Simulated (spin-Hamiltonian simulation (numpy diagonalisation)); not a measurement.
# Energy levels of a phosphorus-centred radical in a magnetic field

Levels of a spin Hamiltonian for a phosphorus-centred radical with the field along y. Spin S = 1/2; g = 2.0023, 2.0031 and 2.0059 along x, y and z; A⊥(³¹P) = 876 MHz and A∥(³¹P) = 1430 MHz.

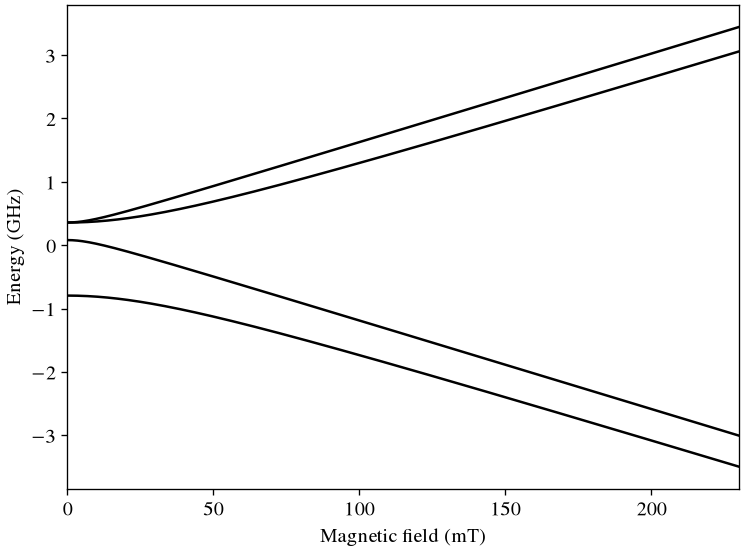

The diagram has 4 levels: 2S + 1 = 2 for the electron spin times 2I + 1 = 2 for the ³¹P nucleus. At zero field they fall into three groups between 0 and 1150 MHz above the lowest. The splitting comes from the hyperfine coupling alone. Towards strong fields the slopes approach ±g μ_B/2h = ±14.0 GHz/T. Within each bundle neighbouring levels end up about |A|/2 = 438 MHz apart, with A the hyperfine coupling along y.

Values given without a source come from calculations.
